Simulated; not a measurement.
# FGeH3O: molecular dynamics, part 2 of 2

Aim: follow the molecule's vibrations and see whether its bonds hold. The start is relaxed first. Runs: 150 steps of 0.25 fs under a Nosé-Hoover thermostat at 100 K; 150 steps of 0.25 fs at constant energy, with velocities drawn for 400 K. SMILES of the start: [OH][GeH2][F].

RKS PBE0/def2-SVP. Earlier steps stand in the parts before.

## Step 6: Snapshots as a file

Positions (Å) and forces (eV/Å):

```xyz
6
time_fs=4.8 T=61 dE=0.0201
Ge   -0.181    0.050   -0.041    0.044   -0.674   -0.346
O    -0.468    0.229    1.669   -0.135   -0.013    0.643
H    -0.268   -0.532    2.232   -0.010    0.156   -0.261
F     1.528   -0.147   -0.261    0.254    0.097   -0.026
H    -0.633    1.324   -0.706   -0.069    0.375   -0.099
H    -0.751   -1.254   -0.630   -0.084    0.059    0.090
6
time_fs=9.5 T=19 dE=0.0421
Ge   -0.181    0.051   -0.040   -0.183   -0.177   -0.891
O    -0.460    0.225    1.661   -0.383    0.665    0.448
H    -0.275   -0.516    2.231    0.159   -0.458    0.173
F     1.524   -0.149   -0.256    0.407    0.168   -0.054
H    -0.673    1.343   -0.733    0.184   -0.209    0.241
H    -0.715   -1.260   -0.640   -0.184    0.011    0.083
6
time_fs=14.0 T=30 dE=0.0364
Ge   -0.182    0.051   -0.041   -0.143   -0.302   -0.749
O    -0.456    0.227    1.662   -0.176   -0.183    1.055
H    -0.262   -0.542    2.225   -0.052    0.371   -0.410
F     1.524   -0.150   -0.251    0.409    0.173   -0.083
H    -0.681    1.334   -0.721    0.146   -0.055    0.129
H    -0.716   -1.262   -0.633   -0.183   -0.005    0.058
6
time_fs=18.8 T=60 dE=0.0213
Ge   -0.183    0.050   -0.045    0.006   -0.640   -0.117
O    -0.455    0.230    1.673   -0.290    0.562   -0.002
H    -0.245   -0.548    2.178    0.157   -0.516    0.364
F     1.528   -0.148   -0.247    0.238    0.119   -0.102
H    -0.663    1.323   -0.686   -0.040    0.407   -0.191
H    -0.753   -1.263   -0.612   -0.071    0.068    0.048
6
time_fs=23.5 T=72 dE=0.0150
Ge   -0.185    0.048   -0.049   -0.099    0.210    0.154
O    -0.457    0.235    1.688    0.151   -0.670    0.177
H    -0.215   -0.587    2.157   -0.179    0.600   -0.194
F     1.535   -0.145   -0.244   -0.021    0.035   -0.115
H    -0.645    1.375   -0.680    0.131   -0.211    0.023
H    -0.806   -1.252   -0.583    0.017    0.036   -0.045
6
time_fs=28.0 T=45 dE=0.0295
Ge   -0.186    0.046   -0.053    0.026    0.548    0.575
O    -0.458    0.236    1.701   -0.063    0.298   -0.862
H    -0.203   -0.573    2.137    0.120   -0.454    0.477
F     1.541   -0.142   -0.242   -0.249   -0.052   -0.107
H    -0.606    1.395   -0.675    0.091   -0.305    0.030
H    -0.854   -1.235   -0.564    0.075   -0.034   -0.112
6
time_fs=32.8 T=27 dE=0.0393
Ge   -0.188    0.046   -0.055    0.327   -0.064    1.041
O    -0.458    0.237    1.707    0.248   -0.623   -0.462
H    -0.188   -0.578    2.170   -0.186    0.499   -0.156
F     1.545   -0.139   -0.242   -0.371   -0.134   -0.092
H    -0.551    1.369   -0.671   -0.167    0.329   -0.234
H    -0.888   -1.222   -0.565    0.149   -0.008   -0.097
6
time_fs=37.5 T=46 dE=0.0296
Ge   -0.188    0.045   -0.054    0.339    0.302    0.767
O    -0.457    0.233    1.705   -0.074    0.242   -0.835
H    -0.192   -0.538    2.208    0.083   -0.272    0.147
F     1.545   -0.137   -0.242   -0.370   -0.168   -0.069
H    -0.525    1.389   -0.704   -0.113   -0.091    0.048
H    -0.892   -1.211   -0.587    0.134   -0.013   -0.059
```

On run 1: Against a set 100 K the second half averages 52 K, going from 60 to 46 K over that half; 4 meV/atom has gone into potential energy, and a thermostat that acts over some 100 fs has not made it up in 38 fs. The conserved energy strays from its start by at most 0.01 meV/atom, 0.2 % of the mean kinetic energy, so a step of 0.25 fs is short enough over this time. The bonds all hold.

## Step 7: Run 2

150 steps of 0.25 fs at constant energy, with velocities drawn for 400 K, starting from the last frame of an earlier run, with new velocities.

File input.yaml:

```yaml
crystal:
  periodic: [false, false, false]
  atoms:
    - { symbol: Ge, position_ang: [-0.188352, 0.045163, -0.053749] }
    - { symbol: O, position_ang: [-0.456797, 0.232871, 1.704841] }
    - { symbol: H, position_ang: [-0.192029, -0.538181, 2.207479] }
    - { symbol: F, position_ang: [1.545137, -0.13743, -0.242135] }
    - { symbol: H, position_ang: [-0.525109, 1.389461, -0.703981] }
    - { symbol: H, position_ang: [-0.892306, -1.211082, -0.587397] }
basis:
  gaussian: { orbitals: def2-SVP }
hamiltonian:
  xc: pbe0
md:
  timestep: 0.25
  n_steps: 150
  ensemble: nve
  temperature: 400.0
  initial_velocities: maxwell_boltzmann
  seed: 350543
```

The run is started by

```
$ dft run input.yaml --threads 1 --pin off --max-ram 2048MiB --backend cpu --events-out ev --progress --plain --runs-dir out
```

The log of the run, shortened:

```text
Warning: RAYON_NUM_THREADS=1 ignored (pool sized by the plan → 1); use --threads N
[...]
Functional definition: PBE0
[...]
780 factors; integrals over basis functions are off by at most 3.7e-4 eV
[...]
mean field -61309.49769578 eV, -2253.0824832499 hartree, gradient 2.6e-5 eV, S^2 0.000000; 0 other end points of the search recorded, 0 dependent functions left out
[...]
reference -61309.49771725 eV, -2253.0824840389 hartree; 26, 26 occupied and 49, 49 virtual orbitals, 780 factors
md step     0: t =     0.00 fs  T =   400.0 K  F+E_penalty+E_count = -61309.49769578 eV  E_kin = 0.206816 eV  conserved = -61309.29087978 eV  (25 SCF iters)
[...]
md step    19: t =     4.75 fs  T =   250.0 K  F+E_penalty+E_count = -61309.42004715 eV  E_kin = 0.129277 eV  conserved = -61309.29077042 eV  (22 SCF iters)
[...]
md step    38: t =     9.50 fs  T =   206.2 K  F+E_penalty+E_count = -61309.39746744 eV  E_kin = 0.106637 eV  conserved = -61309.29083014 eV  (22 SCF iters)
[...]
md step    57: t =    14.25 fs  T =   204.0 K  F+E_penalty+E_count = -61309.39637080 eV  E_kin = 0.105500 eV  conserved = -61309.29087031 eV  (23 SCF iters)
[...]
md step    74: t =    18.50 fs  T =   143.3 K  F+E_penalty+E_count = -61309.36487913 eV  E_kin = 0.074111 eV  conserved = -61309.29076831 eV  (22 SCF iters)
md step    75: t =    18.75 fs  T =   142.0 K  F+E_penalty+E_count = -61309.36418893 eV  E_kin = 0.073424 eV  conserved = -61309.29076471 eV  (20 SCF iters)
```

## Step 8: The log goes on: dynamics from the last frame of an earlier run

The log, continued, shortened:

```text
md step    76: t =    19.00 fs  T =   142.0 K  F+E_penalty+E_count = -61309.36418056 eV  E_kin = 0.073419 eV  conserved = -61309.29076196 eV  (20 SCF iters)
[...]
md step    94: t =    23.50 fs  T =   236.2 K  F+E_penalty+E_count = -61309.41300111 eV  E_kin = 0.122124 eV  conserved = -61309.29087725 eV  (22 SCF iters)
[...]
md step   112: t =    28.00 fs  T =   178.1 K  F+E_penalty+E_count = -61309.38289027 eV  E_kin = 0.092088 eV  conserved = -61309.29080209 eV  (22 SCF iters)
[...]
md step   130: t =    32.50 fs  T =   155.6 K  F+E_penalty+E_count = -61309.37121861 eV  E_kin = 0.080440 eV  conserved = -61309.29077893 eV  (22 SCF iters)
[...]
md step   148: t =    37.00 fs  T =   214.8 K  F+E_penalty+E_count = -61309.40191602 eV  E_kin = 0.111078 eV  conserved = -61309.29083832 eV  (23 SCF iters)
[...]
md step   149: t =    37.25 fs  T =   222.1 K  F+E_penalty+E_count = -61309.40568099 eV  E_kin = 0.114834 eV  conserved = -61309.29084727 eV  (24 SCF iters)
[...]
md step   150: t =    37.50 fs  T =   228.2 K  F+E_penalty+E_count = -61309.40884819 eV  E_kin = 0.117992 eV  conserved = -61309.29085573 eV  (26 SCF iters)
Total energy: -61309.40886945 eV, -2253.0792189424 hartree
Atom 0 at    -0.207648     0.056301    -0.066293 Å, force     0.741509    -0.628982     0.041061 eV/Å
Atom 1 at    -0.374227     0.207530     1.666608 Å, force    -0.249990     0.012679     0.675503 eV/Å
Atom 2 at     0.000664    -0.572486     2.110287 Å, force    -0.175665     0.407047    -0.174905 eV/Å
Atom 3 at     1.544268    -0.147445    -0.157907 Å, force    -0.566844     0.172067    -0.478394 eV/Å
Atom 4 at    -0.707159     1.312875    -0.806082 Å, force     0.190349    -0.175367     0.206136 eV/Å
Atom 5 at    -0.806811    -1.311739    -0.464937 Å, force     0.060641     0.212555    -0.269400 eV/Å
Dipole moment:    -0.333888    -0.163073    -0.124722 e Å
```

It took 5.6 min on 1 thread of Arm Neoverse V1, shared host; peak memory 0.14 GiB.

## Step 9: What the atoms did

One step in 6; energies are changes from step 0:

| time (fs) | T (K) | potential energy change (meV/atom) | total energy change (meV/atom) |
| --- | --- | --- | --- |
| 0.0 | 400 | 0.0 | 0.00 |
| 1.5 | 354 | 4.0 | 0.01 |
| 3.0 | 282 | 10.2 | 0.02 |
| 4.5 | 250 | 12.9 | 0.02 |
| 6.0 | 262 | 11.9 | 0.01 |
| 7.5 | 269 | 11.3 | 0.00 |
| 9.0 | 230 | 14.6 | 0.00 |
| 10.5 | 157 | 21.0 | 0.02 |
| 12.0 | 133 | 23.0 | 0.02 |
| 13.5 | 182 | 18.8 | 0.01 |
| 15.0 | 211 | 16.3 | 0.00 |
| 16.5 | 185 | 18.5 | 0.01 |
| 18.0 | 149 | 21.6 | 0.02 |
| 19.5 | 146 | 21.9 | 0.02 |
| 21.0 | 190 | 18.1 | 0.01 |
| 22.5 | 237 | 14.0 | 0.00 |
| 24.0 | 223 | 15.2 | 0.00 |
| 25.5 | 168 | 20.0 | 0.02 |
| 27.0 | 153 | 21.3 | 0.02 |
| 28.5 | 195 | 17.7 | 0.01 |
| 30.0 | 224 | 15.2 | 0.00 |
| 31.5 | 193 | 17.9 | 0.01 |
| 33.0 | 141 | 22.4 | 0.02 |
| 34.5 | 135 | 22.8 | 0.02 |
| 36.0 | 179 | 19.0 | 0.01 |
| 37.5 | 228 | 14.8 | 0.00 |

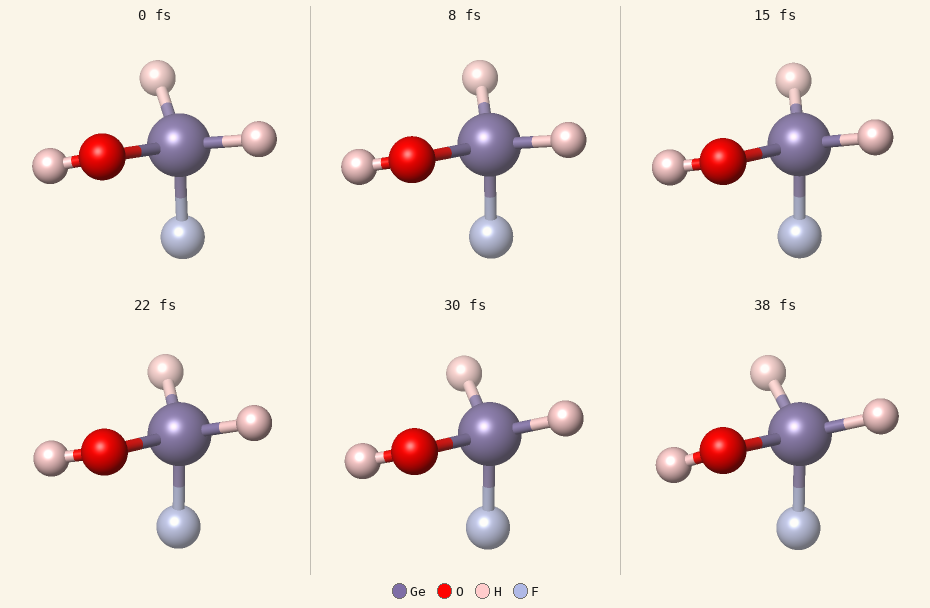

The system at six times, viewed from a chosen angle. Sticks join atoms within a bonding distance in each frame.

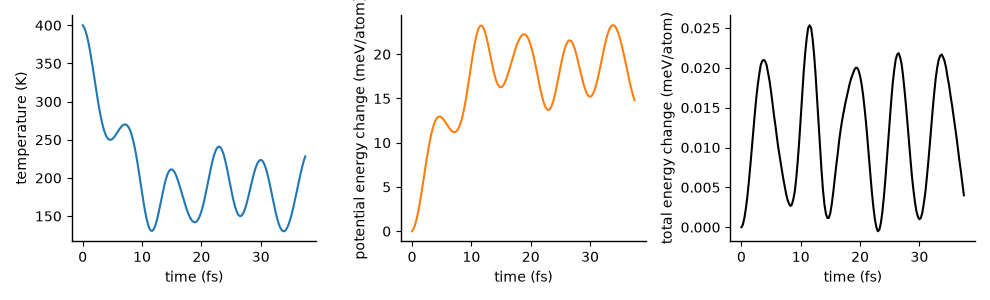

Time series of the run, each on its own scale.

## Step 10: Snapshots as a file

Positions (Å) and forces (eV/Å):

```xyz
6
time_fs=4.8 T=250 dE=0.0776
Ge   -0.191    0.041   -0.061   -0.140    1.349    0.531
O    -0.428    0.240    1.716   -0.094   -0.361   -0.880
H    -0.187   -0.540    2.237   -0.041    0.167   -0.225
F     1.532   -0.131   -0.217    0.015   -0.255   -0.173
H    -0.529    1.460   -0.713    0.089   -0.983    0.489
H    -0.887   -1.170   -0.732    0.172    0.083    0.258
6
time_fs=9.5 T=206 dE=0.1002
Ge   -0.195    0.039   -0.066    0.145    0.116    1.319
O    -0.400    0.244    1.714   -0.330   -0.246   -1.021
H    -0.183   -0.533    2.239    0.040   -0.089   -0.054
F     1.518   -0.128   -0.194    0.460   -0.302   -0.276
H    -0.526    1.371   -0.639   -0.304    0.766   -0.276
H    -0.849   -1.120   -0.825   -0.010   -0.246    0.307
6
time_fs=14.0 T=198 dE=0.1045
Ge   -0.197    0.039   -0.068    0.011    0.522    0.991
O    -0.378    0.244    1.700   -0.456   -0.364   -0.605
H    -0.172   -0.538    2.225    0.030   -0.011   -0.071
F     1.511   -0.128   -0.175    0.693   -0.258   -0.381
H    -0.572    1.393   -0.606   -0.174    0.429   -0.210
H    -0.813   -1.116   -0.854   -0.106   -0.317    0.276
6
time_fs=18.8 T=142 dE=0.1335
Ge   -0.200    0.040   -0.067   -0.414    1.485   -0.101
O    -0.361    0.239    1.677   -0.552   -0.412    0.130
H    -0.154   -0.548    2.198    0.011    0.120   -0.108
F     1.510   -0.131   -0.160    0.650   -0.155   -0.487
H    -0.649    1.482   -0.607    0.326   -1.081    0.238
H    -0.794   -1.169   -0.824   -0.020    0.043    0.328
6
time_fs=23.5 T=236 dE=0.0847
Ge   -0.204    0.045   -0.066    0.266   -0.066   -0.075
O    -0.352    0.231    1.655   -0.716    0.083    0.641
H    -0.130   -0.551    2.161    0.112   -0.229    0.188
F     1.516   -0.136   -0.149    0.392   -0.044   -0.567
H    -0.672    1.391   -0.577   -0.011    0.189   -0.326
H    -0.781   -1.220   -0.729   -0.041    0.067    0.139
6
time_fs=28.0 T=178 dE=0.1148
Ge   -0.207    0.050   -0.066    0.899   -0.966    0.039
O    -0.351    0.222    1.644   -0.557   -0.198    1.429
H    -0.092   -0.568    2.142   -0.054    0.292   -0.140
F     1.526   -0.140   -0.146    0.026    0.066   -0.603
H    -0.695    1.332   -0.608   -0.214    0.871   -0.590
H    -0.777   -1.257   -0.611   -0.101   -0.067   -0.135
6
time_fs=32.8 T=148 dE=0.1306
Ge   -0.208    0.053   -0.065    0.434    0.237   -0.667
O    -0.358    0.212    1.649   -0.702    0.639    0.872
H    -0.053   -0.563    2.116    0.156   -0.310    0.238
F     1.537   -0.145   -0.149   -0.357    0.151   -0.572
H    -0.742    1.395   -0.736    0.470   -0.904    0.370
H    -0.792   -1.302   -0.512    0.000    0.187   -0.242
6
time_fs=37.5 T=228 dE=0.0888
Ge   -0.208    0.056   -0.066    0.742   -0.629    0.041
O    -0.374    0.207    1.667   -0.250    0.013    0.675
H     0.001   -0.573    2.110   -0.176    0.407   -0.175
F     1.544   -0.147   -0.158   -0.567    0.172   -0.478
H    -0.707    1.313   -0.806    0.190   -0.175    0.206
H    -0.807   -1.312   -0.465    0.061    0.213   -0.269
```

Reading of run 2. The temperature starts at 400 K and averages 184 K in the second half, where it ranges from 130 to 241 K. The total energy strays from its start by at most 0.03 meV/atom, 0.1 % of the mean kinetic energy, so a step of 0.25 fs is short enough over this time. The bonding pattern survives the run.

## Step 11: Results

This closing draws on all 2 parts.

| quantity | value |
| --- | --- |
| relaxation of the start | 10 moves, 0.270 eV lower |
| run 1: length | 150 steps of 0.25 fs |
| run 1: temperature, first and last step | 100 and 46 K |
| run 1: temperature, second half | mean 52 K, from 26 to 85 K |
| run 1: potential energy, second half | +4 meV/atom from this run's first step |
| run 1: largest change of the conserved energy | 0.01 meV/atom |
| run 1: bonds formed or broken | 0 |
| run 2: length | 150 steps of 0.25 fs |
| run 2: temperature, first and last step | 400 and 228 K |
| run 2: temperature, second half | mean 184 K, from 130 to 241 K |
| run 2: potential energy, second half | +19 meV/atom from this run's first step |
| run 2: largest change of the total energy | 0.03 meV/atom |
| run 2: bonds formed or broken | 0 |

**Reading.** Mean temperatures of the second halves: 52 K, 184 K. No bond formed or broke in any run. A run of 38 fs with 6 atoms shows the motion but fixes no equilibrium value. The nuclei move classically, without zero-point motion, which matters most for hydrogen.
